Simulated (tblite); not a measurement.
## C₆H₆BN: geometry relaxation (part 1 of 2)

The run: geometry relaxation of C₆H₆BN. Method and program: GFN2-xTB geometry optimisation, gas phase (tblite 0.8.0).

It belongs to a series of runs on one base structure; here: constitutional isomer.

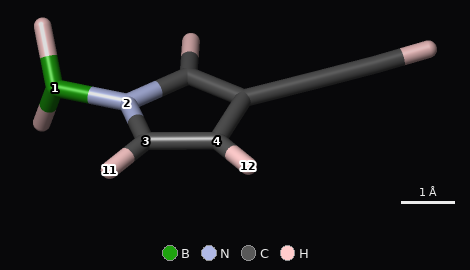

**Figure 1.** The input geometry (stick view, seen at a tilt; atoms are numbered from 1 in the order of the input).

**The input**
```
{"job": {"kind": "relax", "xc": "GFN2-xTB", "basis": "xTB"}, "charge": 0, "multiplicity": 1}
B     -2.737600    -0.033400    -0.275100
N     -1.235000    -0.281000    -0.263200
C     -0.547700    -1.339300    -0.725700
C      0.796300    -1.161000    -0.514600
C      0.945400     0.040400     0.142900
C      2.135700     0.693800     0.590800
C      3.136700     1.256600     0.975200
C     -0.310300     0.570500     0.283500
H     -3.074400     0.725400    -1.143100
H     -3.196200     0.276100     0.802600
H     -0.979300    -2.206200    -1.222500
H      1.615100    -1.827000    -0.760700
H      4.009300     1.764300     1.341800
H     -0.558800     1.520200     0.746000
```

The first line tells a small driver script what to run in tblite; the rest is the geometry in Å.

Hardware: 1 CPU thread, shared host.

Launch command:
```bash
OMP_NUM_THREADS=1 python <driver script> task.json out
```

**What the program printed**
```
step      E/eV     max force
  0    -543.33204    3.175
  1    -543.56969    2.343
  2    -543.72989    1.694
  3    -543.78556    5.646
  4    -543.90084    0.882
  5    -543.91768    0.406
  6    -543.92861    0.369
  7    -543.94352    0.562
  8    -543.95368    0.439
  9    -543.96956    0.408
 10    -543.99082    0.427
 11    -544.02548    0.679
 12    -544.06815    0.810
 13    -544.11330    0.694
 14    -544.15821    0.669
 15    -544.21190    0.606
 16    -544.27686    0.913
 17    -544.34324    1.195
 18    -544.37000    1.265
 19    -544.42554    1.118
 20    -544.46404    0.498
 21    -544.49091    0.350
 22    -544.51536    0.580
 23    -544.52609    0.340
 24    -544.53844    0.281
 25    -544.54899    0.314
 26    -544.55992    0.244
 27    -544.56593    0.214
 28    -544.57061    0.181
 29    -544.57424    0.148
 30    -544.57677    0.151
 31    -544.57881    0.106
 32    -544.58082    0.118
 33    -544.58298    0.133
 34    -544.58543    0.146
 35    -544.58804    0.149
 36    -544.59029    0.122
 37    -544.59216    0.116
 38    -544.59385    0.120
 39    -544.59545    0.092
 40    -544.59659    0.067
 41    -544.59725    0.071
 42    -544.59771    0.058
 43    -544.59809    0.039
 44    -544.59842    0.038
 45    -544.59874    0.054
 46    -544.59908    0.054
 47    -544.59952    0.071
 48    -544.60004    0.074
 49    -544.60056    0.056
 50    -544.60105    0.063
 51    -544.60159    0.064
 52    -544.60223    0.060
 53    -544.60281    0.043
 54    -544.60317    0.043
 55    -544.60335    0.042
 56    -544.60347    0.037
 57    -544.60362    0.030
 58    -544.60381    0.030
 59    -544.60394    0.025
 60    -544.60401    0.021
 61    -544.60406    0.021
 62    -544.60413    0.018
 63    -544.60424    0.028
 64    -544.60436    0.030
 65    -544.60444    0.023
 66    -544.60449    0.017
 67    -544.60453    0.016
 68    -544.60457    0.018
 69    -544.60462    0.024
 70    -544.60467    0.023
 71    -544.60470    0.017
 72    -544.60472    0.009
```

**Trajectory as extended XYZ (Å, eV, eV/Å), 34 of the 73 frames kept, from step=0 to step=72**
```
14
Properties=species:S:1:pos:R:3:forces:R:3 step=0 energy=-543.33204
B    -2.7376   -0.0334   -0.2751    1.8300   2.4810   0.7600
N    -1.2350   -0.2810   -0.2632   -1.5410   0.2890   0.3670
C    -0.5477   -1.3393   -0.7257    0.7190  -1.2740  -0.9240
C     0.7963   -1.1610   -0.5146    0.3590  -1.5390  -0.5630
C     0.9454    0.0404    0.1429    0.9060   1.6450   0.7620
C     2.1357    0.6938    0.5908    0.4010   0.1600   0.1080
C     3.1367    1.2566    0.9752   -0.3110  -0.1420  -0.0560
C    -0.3103    0.5705    0.2835   -0.7260   0.7160   0.5590
H    -3.0744    0.7254   -1.1431   -0.2510  -1.1760  -0.0810
H    -3.1962    0.2761    0.8026    0.0820  -0.8570  -0.6100
H    -0.9793   -2.2062   -1.2225   -0.1620   0.5030   0.2470
H     1.6151   -1.8270   -0.7607   -0.4060   0.0540  -0.0130
H     4.0093    1.7643    1.3418   -0.7210  -0.4560  -0.3420
H    -0.5588    1.5202    0.7460   -0.1800  -0.4030  -0.2140
14
Properties=species:S:1:pos:R:3:forces:R:3 step=2 energy=-543.72989
B    -2.6768    0.0550   -0.2491    0.6970   1.1980   0.2080
N    -1.2602   -0.2838   -0.2538    1.0950  -0.4330   0.0630
C    -0.5276   -1.3581   -0.7461   -0.3740   0.5490   0.0420
C     0.7996   -1.1830   -0.5189    0.2450   0.6810   0.4250
C     0.9531    0.0752    0.1553   -0.5080  -0.4980  -0.3630
C     2.1388    0.6944    0.5907    0.8630   0.5670   0.3460
C     3.1396    1.2595    0.9787   -1.4120  -0.7760  -0.5240
C    -0.3241    0.5767    0.2960   -0.0260  -0.3310   0.0880
H    -3.0849    0.6835   -1.1493   -0.2820  -0.6090  -0.4070
H    -3.1942    0.2465    0.7843   -0.0570  -0.3420   0.1180
H    -0.9897   -2.1965   -1.2186   -0.2910  -0.0560  -0.0710
H     1.6095   -1.8331   -0.7642    0.0270  -0.2090  -0.0910
H     3.9851    1.7486    1.3301    0.3680   0.1480   0.1050
H    -0.5691    1.5147    0.7427   -0.3450   0.1120   0.0610
14
Properties=species:S:1:pos:R:3:forces:R:3 step=4 energy=-543.90084
B    -2.5963    0.1812   -0.2207   -0.0510  -0.1750  -0.2390
N    -1.2327   -0.3036   -0.2429   -0.0520   0.3810   0.1100
C    -0.5269   -1.3501   -0.7610    0.4770   0.1020   0.1540
C     0.8135   -1.1717   -0.5048   -0.4240   0.0280  -0.1900
C     0.9450    0.0827    0.1513   -0.1450  -0.4340  -0.1260
C     2.1307    0.6936    0.5873    0.4420   0.3790   0.2130
C     3.1254    1.2536    0.9765   -0.7410  -0.3920  -0.2740
C    -0.3352    0.5692    0.3121    0.5060  -0.0310   0.1650
H    -3.1059    0.6205   -1.1733   -0.0090  -0.1950  -0.3050
H    -3.1950    0.2071    0.7765    0.0920   0.0930   0.3190
H    -1.0112   -2.1902   -1.2183   -0.1050   0.0660  -0.0250
H     1.6050   -1.8462   -0.7705   -0.0220   0.0570   0.0360
H     3.9772    1.7392    1.3229    0.3140   0.1140   0.0870
H    -0.5942    1.5142    0.7427   -0.2820   0.0070   0.0740
14
Properties=species:S:1:pos:R:3:forces:R:3 step=7 energy=-543.94352
B    -2.6005    0.1737   -0.2307   -0.0840  -0.0560   0.0110
N    -1.2235   -0.2811   -0.2367   -0.1160   0.0410  -0.0200
C    -0.5260   -1.3416   -0.7559   -0.1970   0.0820  -0.0670
C     0.8054   -1.1749   -0.5186    0.0810   0.0280   0.0220
C     0.9517    0.0634    0.1507    0.0670   0.2050   0.1440
C     2.1271    0.6991    0.5877   -0.1970  -0.2220  -0.1210
C     3.1169    1.2508    0.9748    0.4650   0.2560   0.1860
C    -0.3124    0.5709    0.3287   -0.0680  -0.0200   0.0510
H    -3.1091    0.5962   -1.2032    0.0400  -0.3300  -0.0430
H    -3.1822    0.2146    0.7960    0.2040   0.1240  -0.1130
H    -1.0190   -2.1774   -1.2174   -0.1010   0.1380   0.0040
H     1.6017   -1.8428   -0.7687    0.0400  -0.0960  -0.0610
H     3.9845    1.7378    1.3221   -0.1460  -0.1000  -0.0820
H    -0.6154    1.5108    0.7490    0.0130  -0.0490   0.0890
14
Properties=species:S:1:pos:R:3:forces:R:3 step=9 energy=-543.96956
B    -2.5989    0.1802   -0.2358   -0.0300  -0.1370  -0.0690
N    -1.2175   -0.2591   -0.2304   -0.1970  -0.0930  -0.0530
C    -0.5367   -1.3240   -0.7578    0.1800   0.0800  -0.1000
C     0.8031   -1.1742   -0.5287   -0.0870   0.1350   0.1500
C     0.9603    0.0584    0.1589   -0.1590   0.1630   0.0590
C     2.1299    0.6994    0.5872    0.0820  -0.1660  -0.0160
C     3.1183    1.2535    0.9778    0.1240   0.0370   0.0310
C    -0.2998    0.5713    0.3522   -0.2220  -0.0310  -0.0590
H    -3.1127    0.5351   -1.2404    0.0540  -0.3590   0.1860
H    -3.1538    0.2270    0.8057    0.1100   0.2350  -0.2050
H    -1.0388   -2.1529   -1.2167   -0.1330   0.0890  -0.0490
H     1.5997   -1.8483   -0.7725   -0.0680  -0.0410  -0.0710
H     3.9845    1.7301    1.3157    0.1290   0.0820   0.0360
H    -0.6384    1.5031    0.7627    0.2170   0.0070   0.1590
14
Properties=species:S:1:pos:R:3:forces:R:3 step=11 energy=-544.02548
B    -2.6033    0.1705   -0.2538    0.1690  -0.1950  -0.1380
N    -1.2202   -0.2249   -0.2245    0.0470  -0.2180  -0.0590
C    -0.5492   -1.2827   -0.7725    0.4330  -0.0920  -0.1480
C     0.7960   -1.1628   -0.5357   -0.1740   0.1150   0.1600
C     0.9640    0.0638    0.1819   -0.3460  -0.1040  -0.1150
C     2.1489    0.6870    0.5872    0.3820   0.1110   0.2360
C     3.1291    1.2597    0.9849   -0.5180  -0.3640  -0.2450
C    -0.2976    0.5714    0.3934   -0.0990  -0.0050  -0.1470
H    -3.1152    0.3804   -1.2970   -0.0870  -0.3180   0.3070
H    -3.0872    0.2792    0.8062   -0.2360   0.3860  -0.1350
H    -1.0888   -2.0938   -1.2199   -0.0090   0.0250  -0.1400
H     1.5863   -1.8597   -0.7860   -0.3320   0.2530   0.0160
H     3.9978    1.7231    1.3067    0.4320   0.2480   0.1430
H    -0.6612    1.4884    0.8068    0.3370   0.1580   0.2650
14
Properties=species:S:1:pos:R:3:forces:R:3 step=13 energy=-544.11330
B    -2.6083    0.1308   -0.2825    0.2190  -0.0270   0.1510
N    -1.2278   -0.2022   -0.2262    0.2990  -0.0140   0.0250
C    -0.5497   -1.2378   -0.8053    0.0600  -0.2070  -0.0280
C     0.7824   -1.1403   -0.5298   -0.0500  -0.0510  -0.0840
C     0.9524    0.0793    0.2115    0.0110  -0.2930  -0.1310
C     2.1787    0.6610    0.5956    0.0140   0.2760   0.3310
C     3.1461    1.2620    0.9910   -0.3820  -0.3450  -0.2140
C    -0.3133    0.5731    0.4302    0.3030   0.1070  -0.0810
H    -3.1212    0.1588   -1.3342   -0.2870  -0.2700   0.2360
H    -3.0170    0.3834    0.7826   -0.5170   0.4080  -0.2200
H    -1.1500   -2.0159   -1.2360    0.2760  -0.1100  -0.2720
H     1.5482   -1.8580   -0.8042   -0.2280   0.3890   0.0960
H     4.0321    1.7258    1.3006    0.0740   0.0210  -0.0050
H    -0.6535    1.4795    0.8846    0.2080   0.1170   0.1960
14
Properties=species:S:1:pos:R:3:forces:R:3 step=15 energy=-544.21190
B    -2.6000    0.0928   -0.2919   -0.0770   0.2460   0.2870
N    -1.2215   -0.1971   -0.2296    0.0130   0.3800   0.1720
C    -0.5436   -1.2216   -0.8345   -0.4480   0.0670   0.2500
C     0.7682   -1.1227   -0.5233    0.0870  -0.0720  -0.2610
C     0.9433    0.0827    0.2273    0.3960  -0.0740   0.0890
C     2.1862    0.6462    0.6212   -0.5850   0.0170   0.0670
C     3.1579    1.2502    0.9882    0.4680   0.1520   0.1260
C    -0.3165    0.5834    0.4418    0.3990   0.1070   0.0840
H    -3.1451   -0.0251   -1.3189   -0.2610  -0.2670   0.2160
H    -3.0111    0.5009    0.7309   -0.3920   0.2360  -0.3680
H    -1.1703   -1.9720   -1.2736    0.3920  -0.1980  -0.3140
H     1.5058   -1.8297   -0.8136    0.4650  -0.0980  -0.0570
H     4.0584    1.7296    1.2951   -0.4860  -0.3060  -0.1940
H    -0.6123    1.4818    0.9587    0.0300  -0.1910  -0.0980
14
Properties=species:S:1:pos:R:3:forces:R:3 step=17 energy=-544.34324
B    -2.5981    0.0628   -0.2809   -0.1740   0.6920   0.5900
N    -1.2091   -0.1800   -0.2231   -0.6790   0.4820   0.1670
C    -0.5522   -1.2184   -0.8426   -0.1970   0.4090   0.3710
C     0.7555   -1.1108   -0.5316    0.1090  -0.0400  -0.2160
C     0.9510    0.0705    0.2373    0.2420   0.2020   0.2030
C     2.1636    0.6494    0.6729   -0.2860  -0.2040  -0.2030
C     3.1718    1.2230    0.9765    0.5810   0.3100   0.2450
C    -0.2891    0.6047    0.4377   -0.0840  -0.1300   0.2500
H    -3.1956   -0.2014   -1.2348   -0.2230  -0.4100  -0.1180
H    -3.0819    0.6532    0.6316    0.1050  -0.0860  -0.4150
H    -1.1330   -1.9654   -1.3505    0.2390   0.0380  -0.0680
H     1.4931   -1.7898   -0.8229    0.9590  -0.6480  -0.2970
H     4.0598    1.7216    1.2827   -0.4280  -0.2970  -0.1530
H    -0.5367    1.4801    1.0255   -0.1640  -0.3190  -0.3560
14
Properties=species:S:1:pos:R:3:forces:R:3 step=20 energy=-544.46404
B    -2.6207    0.0763   -0.2763    0.1470   0.4120   0.2380
N    -1.2252   -0.1441   -0.2105   -0.1930  -0.1550  -0.0550
C    -0.5662   -1.1921   -0.8302    0.3350   0.1280   0.0750
C     0.7604   -1.1103   -0.5506    0.0260   0.0170  -0.0050
C     0.9604    0.0657    0.2504   -0.1510  -0.1240  -0.0920
C     2.1605    0.6494    0.6906    0.0500  -0.1260  -0.1460
C     3.1813    1.2131    0.9755   -0.1120  -0.0640   0.0310
C    -0.2780    0.6027    0.4558   -0.1810  -0.1430   0.1050
H    -3.2162   -0.3134   -1.1972   -0.1080  -0.2710   0.0680
H    -3.0999    0.7229    0.5777   -0.0500   0.0620  -0.1720
H    -1.1103   -1.9431   -1.3822    0.1190   0.2350   0.1010
H     1.5252   -1.7991   -0.8413    0.1020  -0.0360  -0.0930
H     4.0520    1.7069    1.2718    0.1820   0.0470   0.0600
H    -0.5241    1.4648    1.0443   -0.1650   0.0180  -0.1150
14
Properties=species:S:1:pos:R:3:forces:R:3 step=22 energy=-544.51536
B    -2.6324    0.0919   -0.2764   -0.1490  -0.1150  -0.2100
N    -1.2405   -0.1324   -0.2057    0.1660  -0.0840   0.0280
C    -0.5593   -1.1655   -0.8348    0.0410  -0.0790  -0.0560
C     0.7654   -1.1006   -0.5576    0.0660   0.0260  -0.0070
C     0.9533    0.0643    0.2633   -0.0150  -0.0940  -0.0040
C     2.1618    0.6335    0.7086    0.1570   0.0340  -0.1050
C     3.1910    1.1963    0.9759   -0.2410  -0.1050   0.0200
C    -0.2868    0.5987    0.4742    0.0740  -0.0170   0.1110
H    -3.2407   -0.4877   -1.1238    0.1900   0.2130   0.5050
H    -3.1252    0.8346    0.4910    0.0550  -0.0460  -0.2330
H    -1.0894   -1.8971   -1.4204    0.0190   0.1350   0.0810
H     1.5336   -1.7917   -0.8648   -0.1250   0.1850  -0.0050
H     4.0641    1.6991    1.2636    0.0620  -0.0520   0.0190
H    -0.4957    1.4562    1.0847   -0.3020  -0.0010  -0.1450
14
Properties=species:S:1:pos:R:3:forces:R:3 step=24 energy=-544.53844
B    -2.6360    0.0994   -0.2789    0.2160  -0.1280   0.0350
N    -1.2419   -0.1377   -0.2027    0.1370   0.0100   0.0620
C    -0.5507   -1.1632   -0.8338   -0.0930  -0.0130  -0.0160
C     0.7725   -1.0984   -0.5600   -0.0460   0.0640   0.0110
C     0.9506    0.0599    0.2647    0.1040   0.0600   0.1050
C     2.1632    0.6268    0.7023   -0.0580  -0.0370  -0.0900
C     3.1868    1.1895    0.9803    0.1320   0.0970   0.1050
C    -0.2896    0.5918    0.4817    0.0870  -0.0110   0.0130
H    -3.2429   -0.5113   -1.0726   -0.0370  -0.0030   0.0990
H    -3.1400    0.8605    0.4545    0.1010   0.0460  -0.1160
H    -1.0734   -1.8831   -1.4253   -0.1340  -0.0880  -0.0760
H     1.5391   -1.7829   -0.8732   -0.0400   0.1170  -0.0330
H     4.0673    1.6929    1.2633   -0.0980  -0.1430  -0.0300
H    -0.5057    1.4554    1.0777   -0.2710   0.0290  -0.0690
14
Properties=species:S:1:pos:R:3:forces:R:3 step=26 energy=-544.55992
B    -2.6258    0.0979   -0.2827    0.0930  -0.0370   0.2200
N    -1.2337   -0.1386   -0.1938   -0.0450   0.0220   0.0010
C    -0.5463   -1.1552   -0.8378   -0.0900  -0.0170   0.0440
C     0.7750   -1.0875   -0.5631   -0.1020   0.0290  -0.0060
C     0.9529    0.0570    0.2770    0.0240   0.0940   0.0410
C     2.1702    0.6173    0.6936   -0.0880  -0.0260   0.0350
C     3.1849    1.1825    0.9910    0.2030   0.1020   0.0790
C    -0.2865    0.5860    0.4999   -0.0510   0.0880  -0.0800
H    -3.2490   -0.5781   -1.0019   -0.0300  -0.0200  -0.0330
H    -3.1413    0.9115    0.3916    0.2020  -0.0340  -0.1330
H    -1.0715   -1.8601   -1.4418   -0.1390  -0.1490  -0.1040
H     1.5381   -1.7615   -0.8896    0.1110   0.0080  -0.0760
H     4.0713    1.6747    1.2598    0.0210  -0.0610   0.0140
H    -0.5390    1.4536    1.0757   -0.1090   0.0000  -0.0010
14
Properties=species:S:1:pos:R:3:forces:R:3 step=28 energy=-544.57061
B    -2.6178    0.0865   -0.2778   -0.1170   0.0290   0.1350
N    -1.2300   -0.1387   -0.1899   -0.0660  -0.0250  -0.0210
C    -0.5502   -1.1532   -0.8409   -0.0010  -0.0730   0.0390
C     0.7710   -1.0795   -0.5640   -0.0080  -0.0390  -0.0470
C     0.9532    0.0613    0.2859   -0.0610   0.0190  -0.0920
C     2.1774    0.6132    0.6920    0.0010   0.0720   0.1230
C     3.1887    1.1820    0.9997   -0.0360  -0.0550  -0.0160
C    -0.2879    0.5892    0.5060   -0.0560   0.0610  -0.1080
H    -3.2497   -0.6144   -0.9694    0.0130   0.0170   0.0040
H    -3.1221    0.9365    0.3545    0.1350  -0.0270  -0.0670
H    -1.0843   -1.8527   -1.4531    0.0020  -0.0260   0.0190
H     1.5378   -1.7469   -0.9019    0.0730   0.0450  -0.0390
H     4.0794    1.6632    1.2602    0.1370   0.0110   0.0530
H    -0.5661    1.4529    1.0765   -0.0140  -0.0080   0.0180
14
Properties=species:S:1:pos:R:3:forces:R:3 step=31 energy=-544.57881
B    -2.6238    0.0748   -0.2608   -0.0250  -0.0070  -0.1030
N    -1.2355   -0.1432   -0.1902    0.0230  -0.0450   0.0010
C    -0.5546   -1.1611   -0.8380    0.0440  -0.0090   0.0120
C     0.7685   -1.0766   -0.5683    0.0520   0.0290  -0.0110
C     0.9489    0.0684    0.2818    0.0100   0.0460  -0.0600
C     2.1752    0.6170    0.7054   -0.0380   0.0640   0.0150
C     3.1954    1.1776    1.0047   -0.0360  -0.0540  -0.0130
C    -0.2940    0.5978    0.4941    0.0060  -0.0410  -0.0270
H    -3.2543   -0.6372   -0.9409   -0.0370  -0.0110   0.0360
H    -3.1053    0.9616    0.3213    0.0110   0.0630   0.0790
H    -1.0862   -1.8557   -1.4619    0.0370   0.0120   0.0990
H     1.5467   -1.7302   -0.9140   -0.0090   0.0560  -0.0070
H     4.0940    1.6545    1.2653   -0.0310  -0.0760   0.0200
H    -0.5760    1.4519    1.0794   -0.0080  -0.0280  -0.0400
14
Properties=species:S:1:pos:R:3:forces:R:3 step=33 energy=-544.58298
B    -2.6275    0.0760   -0.2575    0.1040  -0.0300  -0.0770
N    -1.2380   -0.1510   -0.1892    0.0120   0.0160   0.0060
C    -0.5503   -1.1662   -0.8334    0.0110   0.0390   0.0040
C     0.7736   -1.0724   -0.5726   -0.0010   0.0710   0.0040
C     0.9474    0.0745    0.2736    0.0170   0.0840   0.0350
C     2.1683    0.6232    0.7116   -0.0740   0.0150  -0.0620
C     3.1960    1.1696    1.0077    0.0760   0.0150   0.0200
C    -0.2975    0.5974    0.4868   -0.0080  -0.0080   0.0180
H    -3.2620   -0.6516   -0.9105   -0.0940  -0.0540  -0.0240
H    -3.1009    0.9821    0.3014    0.0260   0.0510   0.0820
H    -1.0779   -1.8559   -1.4591   -0.0310  -0.1070   0.0220
H     1.5554   -1.7156   -0.9234    0.0250   0.0040  -0.0220
H     4.0984    1.6409    1.2697   -0.0700  -0.0900   0.0210
H    -0.5855    1.4486    1.0727    0.0060  -0.0080  -0.0280
14
Properties=species:S:1:pos:R:3:forces:R:3 step=35 energy=-544.58804
B    -2.6253    0.0760   -0.2598    0.0700  -0.0240   0.0030
N    -1.2383   -0.1617   -0.1886   -0.0230   0.0480  -0.0240
C    -0.5447   -1.1730   -0.8287   -0.0090   0.0300  -0.0300
C     0.7800   -1.0619   -0.5778   -0.0330   0.0350  -0.0280
C     0.9453    0.0897    0.2628   -0.0340   0.0130   0.0570
C     2.1580    0.6372    0.7144    0.0060   0.0120  -0.0950
C     3.1970    1.1596    1.0122    0.0460   0.0090   0.0140
C    -0.3035    0.5980    0.4780   -0.0270   0.0290   0.0430
H    -3.2750   -0.6617   -0.8849   -0.0900  -0.0470  -0.0480
H    -3.0801    0.9982    0.2923    0.0170   0.0130   0.0400
H    -1.0769   -1.8659   -1.4458   -0.0010  -0.1490  -0.0060
H     1.5656   -1.6956   -0.9358    0.0440  -0.0100  -0.0130
H     4.1020    1.6165    1.2796    0.0160  -0.0340   0.0550
H    -0.6050    1.4442    1.0598    0.0170   0.0750   0.0310
```

Run time: the GFN2-xTB geometry optimisation behind this (14 atoms in its input) took 0.31 s of wall time on one thread of Arm Neoverse V2, with a peak memory of 0.18 GiB. The machine was shared with other jobs.
